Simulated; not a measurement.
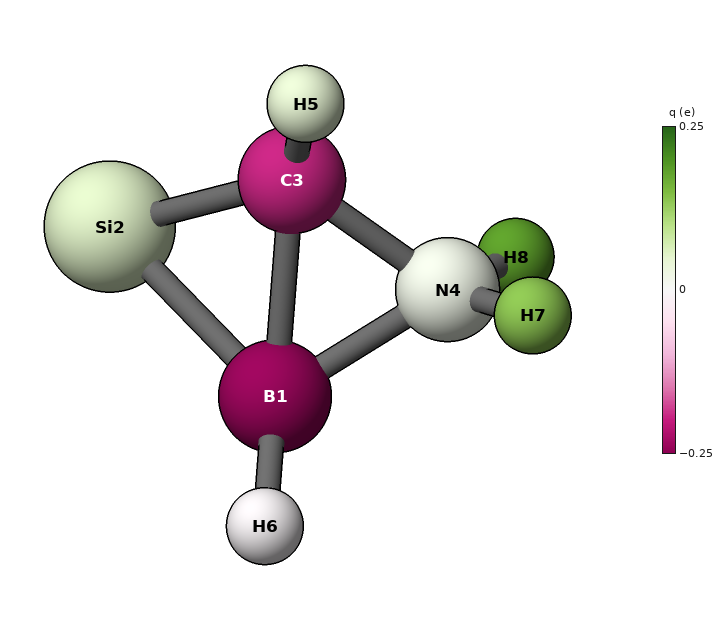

Atoms are coloured by their Mulliken charges. Computed geometry: PBE-D4/def2-SVP optimisation. No frequency run is at hand to confirm it as a minimum. Level of theory: RKS PBE-D4/def2-SVP.

List the Mulliken charges.

```csv
atom,value (e)
B1,−0.24
Si2,0.05
C3,−0.19
N4,0.02
H5,0.04
H6,−0.01
H7,0.14
H8,0.18
```

Mulliken values depend strongly on the basis set and can even reverse the polarity of a bond.

The run behind this (8 atoms in its input) took 34 s (wall time) on 2 threads of Arm Neoverse V1. The host was shared, and the program was a development build.
